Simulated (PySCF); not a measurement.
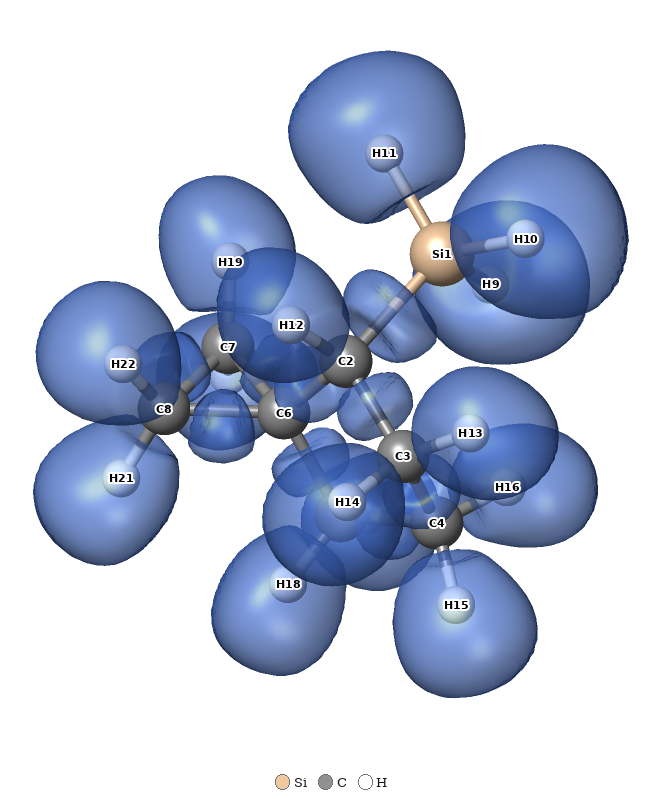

Figure. C₇H₁₄Si. Isosurface of the ELF at 0.75 (blue), seen at a tilt. Only the valence region is drawn (cores and ρ < 0.01 e/Å³ removed).

Geometry: GFN2-xTB.

The calculation used KT2/pcSseg-1, SCF density, gas phase, non-relativistic (PySCF).

```xyz
22

Si    1.7277   -1.3398    0.6711
C     0.7929   -0.2017   -0.5468
C     1.1894    1.2701   -0.4039
C     0.3566    1.7408    0.7832
C    -0.9994    1.0588    0.5743
C    -0.7057   -0.1716   -0.2777
C    -1.5012   -1.4292   -0.1020
C    -1.6831   -0.5925   -1.3348
H     1.1492   -1.2595    2.0126
H     3.1345   -0.9318    0.7101
H     1.6460   -2.7245    0.1994
H     0.9883   -0.5480   -1.5661
H     2.2584    1.4137   -0.2477
H     0.8976    1.8238   -1.3004
H     0.2705    2.8261    0.8313
H     0.8154    1.3931    1.7101
H    -1.4650    0.7906    1.5238
H    -1.6830    1.7272    0.0459
H    -0.9981   -2.3791   -0.2024
H    -2.2962   -1.4356    0.6294
H    -2.6025   -0.0344   -1.4401
H    -1.3026   -0.9770   -2.2701
```

> Describe the localisation domains.

The ELF exceeds this value in eight regions between bonded C–C atoms (shared pairs), one region between bonded C–Si atoms (shared pairs) and 14 regions around hydrogen nuclei.

Values along some short contacts:
C–C (1.50 Å): the ELF peaks at about 0.85 between the atoms; a shared electron pair. C–Si (1.91 Å): the ELF peaks at about 0.95 between the atoms, as expected for a shared electron pair.

The KT2/pcSseg-1 NMR shielding run behind this (22 atoms in its input) needed 74 s of wall time on one thread of Arm Neoverse V1, with a peak memory of 0.81 GiB. The host was shared with other jobs.
